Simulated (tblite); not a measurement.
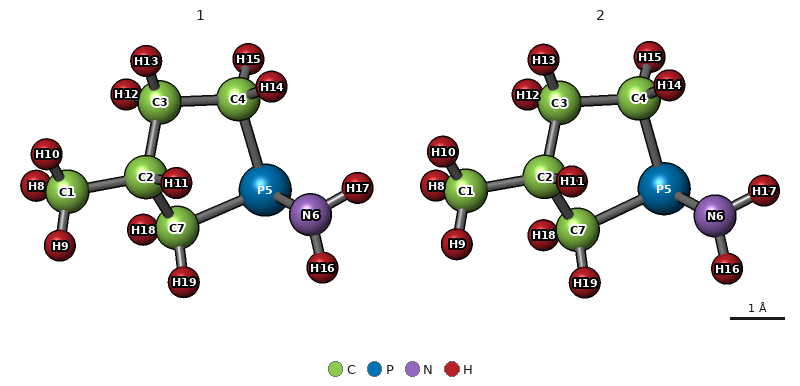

Two geometries of C₅H₁₂NP, drawn at one scale. One is the start of a relaxation, the other its converged end. The picture is a ball-and-stick view, seen face on.

Level of theory: tblite 0.8.0, GFN2-xTB geometry optimisation, gas phase. 

> Which one is relaxed?

Structure 1 is the relaxed one. The atom that moves furthest after the best rigid fit is H17 (0.20 Å). By element the largest moves are H 0.20 Å, N 0.14 Å, C 0.07 Å, P 0.04 Å. Among the contacts that change: P5–N6 1.698 → 1.733 Å, C1–H10 1.107 → 1.088 Å, N6–H17 1.030 → 1.017 Å, P5–C7 1.873 → 1.862 Å. Bond angles that change, for instance: P5–C4–H14 110.4° → 107.2°, C4–P5–N6 98.9° → 96.1°, P5–N6–H16 112.3° → 109.6°. The energy falls by 7.88 kJ/mol in 55 geometry steps.
